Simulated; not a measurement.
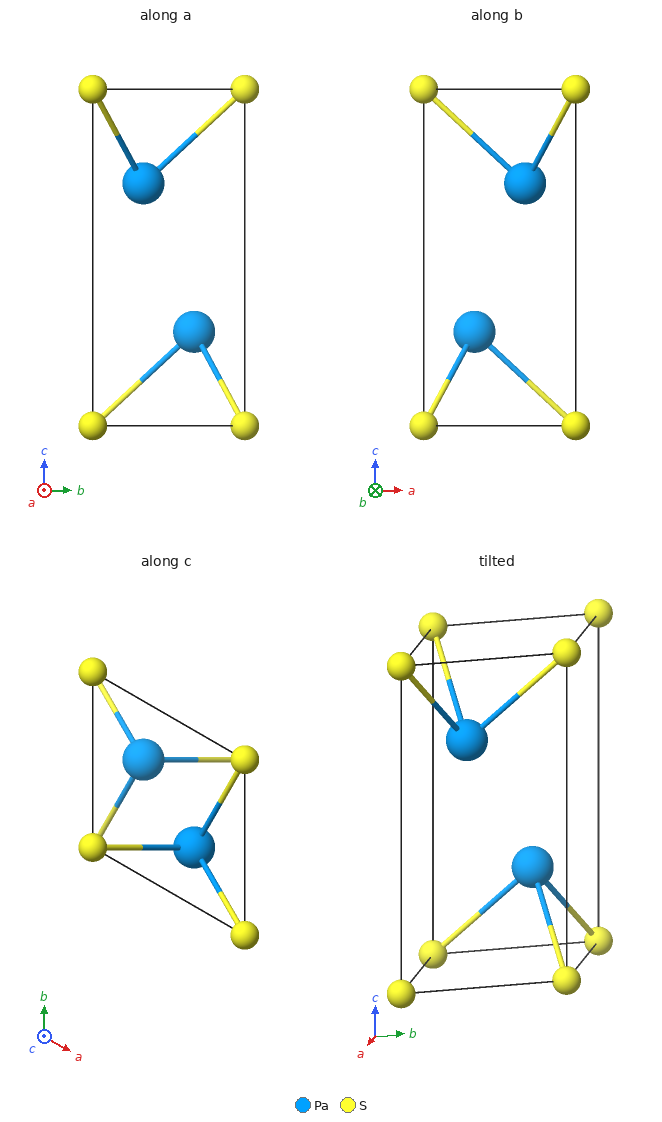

View along the a axis, along the b axis, along the c axis and slightly off an axis, drawn as a ball-and-stick model. The lines enclose the conventional unit cell; boundary atoms appear with their images.

Lattice parameters: a = 3.4056 Å, b = 3.4056 Å, c = 6.5292 Å, α = 90.000°, β = 90.000°, γ = 120.000°.

Question: Express the structure as a CIF in P1 with every atom of the cell, with free fractional coordinates to two decimals.

Answer:
```cif
data_structure
_symmetry_space_group_name_H-M 'P 1'
_symmetry_Int_Tables_number 1
_cell_length_a 3.4056
_cell_length_b 3.4056
_cell_length_c 6.5292
_cell_angle_alpha 90.000
_cell_angle_beta 90.000
_cell_angle_gamma 120.000
_cell_volume 65.58
loop_
_atom_site_label
_atom_site_type_symbol
_atom_site_fract_x
_atom_site_fract_y
_atom_site_fract_z
_atom_site_occupancy
Pa1 Pa 0.3333 0.6667 0.28 1
Pa2 Pa 0.6667 0.3333 0.72 1
S1 S 0.00 0.00 0.00 1
```

The model was built from a structure type filled with these elements by a generator (whether the compound takes this form wasn't checked). The cell was then strained or its atoms displaced on purpose. It was set up as input for a calculation with the program.
